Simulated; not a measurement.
# Minibands of GaAs/InP superlattices, part 4 of 5

Aim: gap, minibands and decay constants of GaAs/InP superlattices of several periods. The crystals are GaAs zinc blende(001) and InP zinc blende(001), on a common net of side 4.066 Å (+0.0 % and -3.5 % against typed lattice constants near PBE's). Layer spacings come from each crystal relaxed along the normal on that net, and the joins take bond lengths estimated from both crystals. The stacks are then relaxed. The first steps treat the bulk crystals alone. r2SCAN has lattice constants of its own, so the true strain differs.

r2SCAN DFT, plane waves, PAW files (the session's first sound run).

So far. Step 8 (Minibands and complex bands along the stacking, atomic …): At the listed wavevectors the last open channel is at -0.06 eV and the next at +0.90 eV on the grid. At +0.42 eV, the grid energy nearest the filling level (the middle of the gap on the SCF mesh), the slowest state at the listed wavevectors decays with κ = 0.0729 Å⁻¹, its amplitude falling by e over 14 Å. Step 9 (Relaxing the interfaces, stack GaAs 2 / InP 2, atomic …): The largest force component on a free atom ends at 0.0097 eV/Å.

**10. Band edges of the superlattice, atomic layers of each crystal 2×2, k-mesh 6×6×4**

Another period, with its own band edges.

The input, input.yaml:

```yaml
crystal:
  lattice:
    - [4.066, 0.0, 0.0]
    - [0.0, 4.066, 0.0]
    - [0.0, 0.0, 5.7964030338]
  atoms:
    - { symbol: As, position: [0.5, 0.0, -0.0076223395] }
    - { symbol: Ga, position: [0.5, 0.5, 0.229531507] }
    - { symbol: P, position: [0.0, 0.5, 0.4510827081] }
    - { symbol: In, position: [0.0, 0.0, 0.7132640129] }
kpoints:
  mp_grid: { grid: [6, 6, 4] }
  band_path: { path: [VBM, CBM], npoints: 24 }
scf:
  occupations: { method: fixed }
  max_iter: 120
hamiltonian:
  xc: r2scan
output:
  eigenvalues: true
  write_potential: true
  write_density: true
  volumetric_format: npy
```

The run is started by

```bash
$ dft run input.yaml --threads 4 --pin off --max-ram 10240MiB --backend cpu --events-out ev --progress --plain --runs-dir out
```

Numbers of over 12 decimals in the logs are rounded to 6 here.

The program printed:

```text
[...]
Crystal: 4 atoms, lattice volume = 95.828 Å³
Basis set: ecut = 500 eV, 2461 PW (Γ), exchange–correlation on 120×120×180 points (64 copies of the dense FFT grid, shifted against one another)
Bands: 28, of which v1, the nominal top of the filled ones, is band 23 counted from 1 (22 counted from 0)
Symmetry: 4 space group operations
[...]
k-points: 48 of 144 (time reversal used)
[...]
SCF iter   1: F=—  HF=-15027.420181 eV  |F-HF|=—  |Δ(HF+E_count)|=         —  Δρ=7.54e-3  dr2=3.46e-2  dr2_τ=1.56e-2  ethr=1.77e-3  ⟨swp⟩=5.2  Hψ=5214  notcnv=0  defer=134
[...]
SCF iter   7: F=-15027.434977 eV  HF=-15027.434977 eV  |F-HF|=3.90e-8  |Δ(HF+E_count)|=   9.52e-7  Δρ=7.86e-6  dr2=7.78e-8  dr2_τ=2.80e-9  ethr=2.17e-10  ⟨swp⟩=8.2  Hψ=7144  notcnv=0
SCF 1 converged in 7 iterations: F = -15027.434977 eV  dr2 = 7.78e-8
[...]
SCF converged after 7 iterations
Free energy (F): -15027.434977 eV
[...]
Internal energy: -15027.434977 eV  (E = F + TS)
E sigma→0 (E₀):  -15027.434977 eV
Fermi energy:    7.435973 eV
[...]
--- Band table (eV; the first three rows and the last of 48) ---
  k-point 0: bands = [... 19 lower, 4.7256, 7.1802, 7.3368, 7.4360, 8.2393, 9.2824, 9.5929, 11.5430, ... 1 higher]
  k-point 1: bands = [... 19 lower, 4.9713, 5.5610, 6.7612, 6.8915, 9.2027, 9.5555, 10.3499, 11.1344, ... 1 higher]
  k-point 2: bands = [... 19 lower, 5.1542, 5.4732, 5.9967, 6.2968, 9.4790, 9.8603, 10.8325, 11.3064, ... 1 higher]
  k-point 47: bands = [... 19 lower, 3.9456, 4.0325, 4.1060, 4.1367, 12.0706, 12.1002, 12.1532, 12.2042, ... 1 higher]
```

The job ended after 23 s (4 threads of Arm Neoverse V2, shared host; peak memory 0.56 GiB; 88 s of CPU time).

This step gave:

```
gap on the k-mesh : 0.8033 eV
gap on path       : 0.8033 eV, by band count; negative where bands overlap
```

Levels at VBM (eV): -6.54, -2.82, -2.71, -0.26, -0.10, 0.00, 0.80, 1.85, 2.16, 4.11, 4.17.

The searched edges give 0.803 eV, as on the mesh.

Between step 7 and this run (4 atoms and atomic layers of each crystal 2×2) the value for the gap on the k-mesh moves from 0.883 eV to 0.803 eV.

**11. Minibands and complex bands along the stacking, atomic layers of each crystal 2×2, k-mesh 6×6×4**

This step: r2SCAN DFT, plane waves, PAW files; complex bands by layer matching along the plane's normal.

The whole cell is now the period, so open channels are minibands and Im kz is the decay through the stack.

input.yaml, the sections that differ from step 10:

```yaml
kpoints:
  mp_grid: { grid: [6, 6, 4] }
output:
  eigenvalues: true
  transmission:
    leads: [[0, 0]]
    kpoints: [[0.0, 0.0], [0.5, 0.0]]
    e_range: [-1.5, 2.3]
    de: 0.05
# crystal, scf, hamiltonian: as in step 10
```

The program printed:

```text
[...]
Crystal: 4 atoms, lattice volume = 95.828 Å³
Basis set: ecut = 500 eV, 2461 PW (Γ), exchange–correlation on 120×120×180 points (64 copies of the dense FFT grid, shifted against one another)
Bands: 28, of which v1, the nominal top of the filled ones, is band 23 counted from 1 (22 counted from 0)
Symmetry: 4 space group operations
[...]
k-points: 48 of 144 (time reversal used)
[...]
SCF iter   1: F=—  HF=-15027.420181 eV  |F-HF|=—  |Δ(HF+E_count)|=         —  Δρ=7.54e-3  dr2=3.46e-2  dr2_τ=1.56e-2  ethr=1.77e-3  ⟨swp⟩=5.2  Hψ=5214  notcnv=0  defer=134
[...]
SCF iter   7: F=-15027.434977 eV  HF=-15027.434977 eV  |F-HF|=3.90e-8  |Δ(HF+E_count)|=   9.52e-7  Δρ=7.86e-6  dr2=7.78e-8  dr2_τ=2.80e-9  ethr=2.17e-10  ⟨swp⟩=8.2  Hψ=7144  notcnv=0
SCF 1 converged in 7 iterations: F = -15027.434977 eV  dr2 = 7.78e-8
[...]
transmission: 8 of 16 steps passed
transmission: 16 of 16 steps passed
SCF converged after 7 iterations
Free energy (F): -15027.434977 eV
[...]
Internal energy: -15027.434977 eV  (E = F + TS)
E sigma→0 (E₀):  -15027.434977 eV
Fermi energy:    7.435973 eV
[...]
--- Band table (eV; the first three rows and the last of 48) ---
  k-point 0: bands = [... 19 lower, 4.7256, 7.1802, 7.3368, 7.4360, 8.2393, 9.2824, 9.5929, 11.5430, ... 1 higher]
  k-point 1: bands = [... 19 lower, 4.9713, 5.5610, 6.7612, 6.8915, 9.2027, 9.5555, 10.3499, 11.1344, ... 1 higher]
  k-point 2: bands = [... 19 lower, 5.1542, 5.4732, 5.9967, 6.2968, 9.4790, 9.8603, 10.8325, 11.3064, ... 1 higher]
  k-point 47: bands = [... 19 lower, 3.9456, 4.0325, 4.1060, 4.1367, 12.0706, 12.1002, 12.1532, 12.2042, ... 1 higher]
--- Transmission ---
  basis      : 177 plane waves across, 8 finite elements along
  points     : 2, as listed
[...]
crystal 0  : In1As1Ga1P1, at the sites [0, 0], period 5.7964 Å: whole cells are its period
[...]
channels       : 0.000000e0 a spin
[...]
slowest decay  : 0.0690 /Å at (0.0000, 0.0000)
```

Wall time 16 s (4 threads); peak memory 0.85 GiB; 60 s of CPU time.

This step gave:

- decay constant at the filling level, zone centre: 0.06898 Å⁻¹
- decay constant at the filling level, slowest listed point: 0.069 Å⁻¹

Lower lead, k parallel (0, 0); values up to 1.5 1/Å, a degenerate pair printed once or twice; energies at which all values exceed this have no row. Im kz of the slowest decaying states against energy, zero at the highest filled level on the SCF mesh:

```csv
energy (eV),decay 1 (Å⁻¹),decay 2 (Å⁻¹),decay 3 (Å⁻¹),decay 4 (Å⁻¹)
-1.5000,0.0481,0.149,0.895,-
-1.2500,0.0921,0.860,1.49,1.49
-1.0000,0.823,1.48,1.48,-
-0.7500,0.785,1.46,1.46,-
-0.5000,0.746,1.44,1.44,-
-0.2500,0.0104,0.705,1.43,1.43
0.0000,0.0032,0.0600,0.0987,0.661
0.2500,0.0706,0.154,0.176,0.615
0.5000,0.0645,0.206,0.220,0.565
0.7500,0.0316,0.239,0.250,0.509
1.0000,0.262,0.270,0.447,1.34
1.2500,0.277,0.284,0.374,1.32
1.5000,0.279,0.286,0.292,1.30
1.7500,0.125,0.290,0.296,1.29
2.0000,0.0911,0.290,0.296,1.27
2.2500,0.102,0.286,0.292,1.25
```

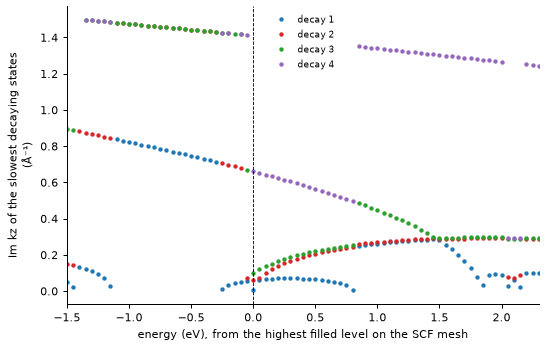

Im kz of the slowest decaying states against energy.

Lower lead, k parallel (0, 0). Re kz of states that move upwards against energy, zero at the highest filled level on the SCF mesh:

```csv
energy (eV),channel 1 (Å⁻¹),channel 2 (Å⁻¹),channel 3 (Å⁻¹)
-1.5000,-0.220,-,-
-1.2500,-0.440,-0.186,-
-1.0000,-0.429,-0.364,-0.151
-0.7500,-0.337,-0.293,-0.115
-0.5000,-0.257,-0.218,-0.0740
-0.2500,-0.171,-0.128,-
0.0000,-,-,-
0.2500,-,-,-
0.5000,-,-,-
0.7500,-,-,-
1.0000,0.0691,-,-
1.2500,0.117,-,-
1.5000,0.167,-,-
1.7500,0.258,-,-
2.0000,0.236,0.469,-
2.2500,0.0845,0.312,-
```

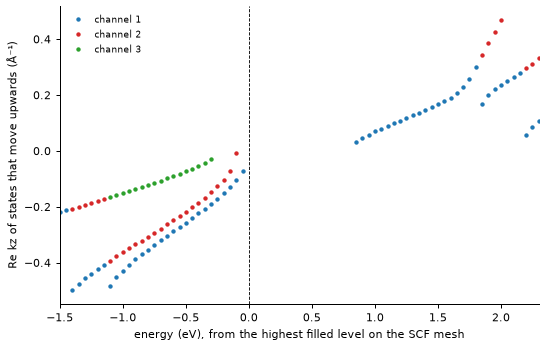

Re kz of states that move upwards against energy.

Lower lead, k parallel (0.5, 0); values up to 1.5 1/Å, a degenerate pair printed once or twice; energies at which all values exceed this have no row. Table of Im kz of the slowest decaying states by energy, zero at the highest filled level on the SCF mesh:

```csv
energy (eV),decay 1 (Å⁻¹),decay 2 (Å⁻¹),decay 3 (Å⁻¹),decay 4 (Å⁻¹)
-1.5000,0.467,0.521,1.06,1.23
-1.2500,0.276,0.343,1.03,1.19
-1.0000,0.0925,0.0954,0.339,0.553
-0.7500,0.128,0.134,0.489,0.625
-0.5000,0.147,0.158,0.553,0.663
-0.2500,0.158,0.172,0.589,0.684
0.0000,0.160,0.181,0.610,0.696
0.2500,0.156,0.184,0.622,0.700
0.5000,0.144,0.182,0.628,0.700
0.7500,0.122,0.174,0.629,0.696
1.0000,0.0806,0.161,0.627,0.689
1.2500,0.139,0.622,0.678,0.721
1.5000,0.104,0.613,0.666,0.684
1.7500,0.00648,0.602,0.645,0.651
2.0000,0.589,0.603,0.633,0.736
2.2500,0.557,0.574,0.613,0.694
```

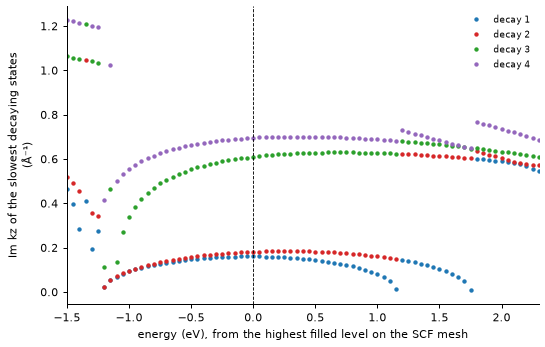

Im kz of the slowest decaying states, plotted against energy.

At the listed wavevectors the last open channel is at -0.05 eV and the next at +0.85 eV on the grid. At +0.40 eV, the grid energy nearest the filling level (the middle of the gap on the SCF mesh), the slowest state at the listed wavevectors decays with κ = 0.069 Å⁻¹, its amplitude falling by e over 14 Å.

**12. Relaxation, stack GaAs 6 / InP 6, atomic layers of each crystal 6×6**

This step: r2SCAN DFT, plane waves, PAW files.

System of this step: GaAs (6) / InP (6). The cell holds 12 atoms: 3 As, 3 Ga, 3 P and 3 In. Cell: a = 4.066 Å, b = 4.066 Å, c = 17.457 Å, α = 90.0°, β = 90.0°, γ = 90.0°. Regions: 0: GaAs, 6 atoms (3 As and 3 Ga); 1: InP, 6 atoms (3 P and 3 In). The structure's axis is c.

The stack is relaxed at a fixed cell, since the spacings at the joins were only estimated. The total length stays as laid.

The input, input.yaml:

```yaml
crystal:
  lattice:
    - [4.066, 0.0, 0.0]
    - [0.0, 4.066, 0.0]
    - [0.0, 0.0, 17.4571414672]
  atoms:
    - { symbol: As, position: [0.5, 0.0, 0.0] }
    - { symbol: Ga, position: [0.5, 0.5, 0.0800435259] }
    - { symbol: As, position: [0.0, 0.5, 0.1600870518] }
    - { symbol: Ga, position: [0.0, 0.0, 0.2401305778] }
    - { symbol: As, position: [0.5, 0.0, 0.3201741037] }
    - { symbol: Ga, position: [0.5, 0.5, 0.4002176296] }
    - { symbol: P, position: [0.0, 0.5, 0.4668222029] }
    - { symbol: In, position: [0.0, 0.0, 0.5537696253] }
    - { symbol: P, position: [0.5, 0.0, 0.6407170477] }
    - { symbol: In, position: [0.5, 0.5, 0.7276644701] }
    - { symbol: P, position: [0.0, 0.5, 0.8146118925] }
    - { symbol: In, position: [0.0, 0.0, 0.9015593149] }
kpoints:
  mp_grid: { grid: [6, 6, 2] }
scf:
  occupations: { method: fixed }
  max_iter: 120
hamiltonian:
  xc: r2scan
output:
  eigenvalues: false
  forces: true
relax:
  f_tol: 0.02
  max_steps: 40
```

The program printed:

```text
[...]
Crystal: 12 atoms, lattice volume = 288.608 Å³
Basis set: ecut = 500 eV, 7407 PW (Γ), exchange–correlation on 120×120×512 points (64 copies of the dense FFT grid, shifted against one another)
Bands: 83, of which v1, the nominal top of the filled ones, is band 69 counted from 1 (68 counted from 0)
Symmetry: 4 space group operations
[...]
k-points: 32 of 72
[...]
- { symbol: As, position: [0.500000, 0.0, 0.316470] }
    - { symbol: Ga, position: [0.500000, 0.500000, 0.396334] }
    - { symbol: P, position: [2.2296631339242855e-18, 0.500000, 0.469941] }
    - { symbol: In, position: [2.6229431842532755e-18, 0.0, 0.557438] }
    - { symbol: P, position: [0.500000, 0.0, 0.644162] }
    - { symbol: In, position: [0.500000, 0.500000, 0.730925] }
    - { symbol: P, position: [2.2947915417528506e-18, 0.500000, 0.817821] }
    - { symbol: In, position: [2.147865934069429e-18, 0.0, 0.904563] }
[...]
[key lines of the parts left out:]
SCF converged after 2 iterations
Free energy (F): -45082.353291 eV
Fermi energy:    7.392420 eV
```

It took 1.8 min on 4 threads; peak memory 1.5 GiB.

Relaxation path:

```csv
step,energy less that of the first step (eV),largest force component (eV/Å)
1,0.0000,0.7804
2,-0.0287,0.8114
3,-0.0796,0.1327
4,-0.0809,0.0341
5,-0.0811,0.0018
```

Forces are held to the 4 operations that the run works with; a distortion that breaks them can't arise in this run.

The atoms that moved most (Å):

```csv
atom,dx,dy,dz,length
Ga6,0.000,0.000,-0.068,0.068
As5,0.000,0.000,-0.065,0.065
In8,0.000,0.000,0.064,0.064
P9,0.000,0.000,0.060,0.060
Ga4,0.000,0.000,-0.060,0.060
In10,0.000,0.000,0.057,0.057
As3,0.000,0.000,-0.057,0.057
Ga2,0.000,0.000,-0.056,0.056
```

The largest force component on a free atom ends at 0.0018 eV/Å.

**13. Band edges of the superlattice, atomic layers of each crystal 6×6, k-mesh 6×6×2**

Another period, with its own band edges.

The input, input.yaml:

```yaml
crystal:
  lattice:
    - [4.066, 0.0, 0.0]
    - [0.0, 4.066, 0.0]
    - [0.0, 0.0, 17.4571414672]
  atoms:
    - { symbol: As, position: [0.5, 0.0, -0.0022317428] }
    - { symbol: Ga, position: [0.5, 0.5, 0.0768228565] }
    - { symbol: As, position: [0.0, 0.5, 0.1568312767] }
    - { symbol: Ga, position: [0.0, 0.0, 0.2367207046] }
    - { symbol: As, position: [0.5, 0.0, 0.3164695434] }
    - { symbol: Ga, position: [0.5, 0.5, 0.3963338568] }
    - { symbol: P, position: [0.0, 0.5, 0.4699406042] }
    - { symbol: In, position: [0.0, 0.0, 0.5574380671] }
    - { symbol: P, position: [0.5, 0.0, 0.6441622974] }
    - { symbol: In, position: [0.5, 0.5, 0.7309252811] }
    - { symbol: P, position: [0.0, 0.5, 0.8178213823] }
    - { symbol: In, position: [0.0, 0.0, 0.9045633149] }
kpoints:
  mp_grid: { grid: [6, 6, 2] }
  band_path: { path: [VBM, CBM], npoints: 24 }
scf:
  occupations: { method: fixed }
  max_iter: 120
hamiltonian:
  xc: r2scan
output:
  eigenvalues: true
  write_potential: true
  write_density: true
  volumetric_format: npy
```

The program printed:

```text
[...]
Crystal: 12 atoms, lattice volume = 288.608 Å³
Basis set: ecut = 500 eV, 7407 PW (Γ), exchange–correlation on 120×120×512 points (64 copies of the dense FFT grid, shifted against one another)
Bands: 83, of which v1, the nominal top of the filled ones, is band 69 counted from 1 (68 counted from 0)
Symmetry: 4 space group operations
[...]
k-points: 32 of 72
[...]
--- Band table (eV; the first three rows and the last of 32) ---
  k-point 0: bands = [... 65 lower, 6.3915, 7.1893, 7.2982, 7.3924, 8.2390, 9.0169, 9.1708, 9.4376, ... 10 higher]
  k-point 1: bands = [... 65 lower, 6.7953, 6.8895, 7.0994, 7.2678, 8.9370, 9.1089, 9.1294, 9.2781, ... 10 higher]
  k-point 2: bands = [... 65 lower, 6.4380, 6.4558, 6.7252, 7.3055, 9.1927, 9.5339, 9.6089, 9.7919, ... 10 higher]
  k-point 31: bands = [... 65 lower, 4.5089, 4.5213, 4.5814, 4.6019, 9.4739, 9.5890, 9.6000, 9.7490, ... 10 higher]
[key lines of the parts left out:]
SCF converged after 8 iterations
Free energy (F): -45082.353291 eV
Fermi energy:    7.392439 eV
```

Elapsed: 3.1 min, on 4 threads; peak memory 1.9 GiB.

The searched edges give 0.847 eV, as on the mesh.

Between step 7 and this run (GaAs (6) / InP (6) and atomic layers of each crystal 6×6) the value for the gap on the k-mesh moves from 0.883 eV to 0.847 eV.

**14. Minibands and complex bands along the stacking, atomic layers of each crystal 6×6**

This step: r2SCAN DFT, plane waves, PAW files; complex bands by layer matching along the plane's normal.

The whole cell is now the period, so open channels are minibands and Im kz is the decay through the stack.

input.yaml: that of step 13 with these lines changed.

```diff
@@ -20,3 +20,2 @@
   mp_grid: { grid: [6, 6, 2] }
-  band_path: { path: [VBM, CBM], npoints: 24 }
 scf:
@@ -28,4 +27,6 @@
   eigenvalues: true
-  write_potential: true
-  write_density: true
-  volumetric_format: npy
+  transmission:
+    leads: [[0, 0]]
+    kpoints: [[0.0, 0.0], [0.5, 0.0]]
+    e_range: [-1.5, 2.35]
+    de: 0.05
```

The program printed:

```text
[...]
Crystal: 12 atoms, lattice volume = 288.608 Å³
Basis set: ecut = 500 eV, 7407 PW (Γ), exchange–correlation on 120×120×512 points (64 copies of the dense FFT grid, shifted against one another)
Bands: 83, of which v1, the nominal top of the filled ones, is band 69 counted from 1 (68 counted from 0)
Symmetry: 4 space group operations
[...]
k-points: 32 of 72
[...]
k-point 2: bands = [... 65 lower, 6.4380, 6.4558, 6.7252, 7.3055, 9.1927, 9.5339, 9.6089, 9.7919, ... 10 higher]
  k-point 31: bands = [... 65 lower, 4.5089, 4.5213, 4.5814, 4.6019, 9.4739, 9.5890, 9.6000, 9.7490, ... 10 higher]
--- Transmission ---
  basis      : 177 plane waves across, 24 finite elements along
  points     : 2, as listed
[...]
channels       : 0.000000e0 a spin
[...]
slowest decay  : 0.0665 /Å at (0.0000, 0.0000)
[key lines of the parts left out:]
SCF converged after 8 iterations
Free energy (F): -45082.353291 eV
Fermi energy:    7.392439 eV
```

It took 59 s on 4 threads; peak memory 1.7 GiB; 3.8 min of CPU time.

Lower lead, k parallel (0, 0); values up to 1.032 1/Å, a degenerate pair printed once or twice; energies at which all values exceed this have no row. The Im kz of the slowest decaying states by energy, zero at the highest filled level on the SCF mesh:

```csv
energy (eV),decay 1 (Å⁻¹),decay 2 (Å⁻¹),decay 3 (Å⁻¹),decay 4 (Å⁻¹)
-1.500,0.903,-,-,-
-1.000,0.831,-,-,-
-0.500,0.0081,0.0603,0.754,-
0.000,0.00361,0.0529,0.0981,0.669
0.500,0.0634,0.213,0.220,0.573
1.000,0.266,0.270,0.454,-
1.500,0.269,0.289,0.291,-
2.000,0.0658,0.194,0.292,0.294
```

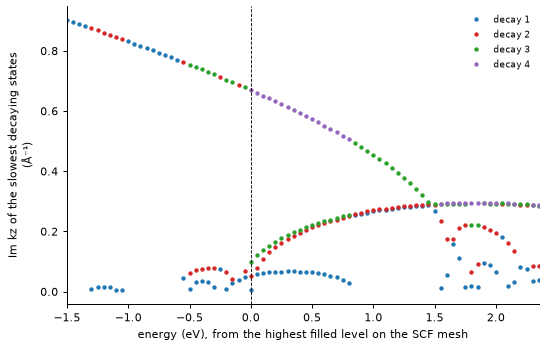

Im kz of the slowest decaying states, plotted against energy.

At the listed wavevectors the last open channel is at -0.05 eV and the next at +0.85 eV on the grid. At +0.40 eV, the grid energy nearest the filling level (the middle of the gap on the SCF mesh), the slowest state at the listed wavevectors decays with κ = 0.0665 Å⁻¹, its amplitude falling by e over 15 Å.

[end of part 4 of 5]

[Logs are printed without paths, hosts, clocks, repeated set-up lines and the standing remarks that a program may print on its own settings, such as how far it seeks lower states.]

[Hosts, paths, dates, database ids (printed as entryN), source tags and the programs' standing remarks are cut or masked in the printed files.]
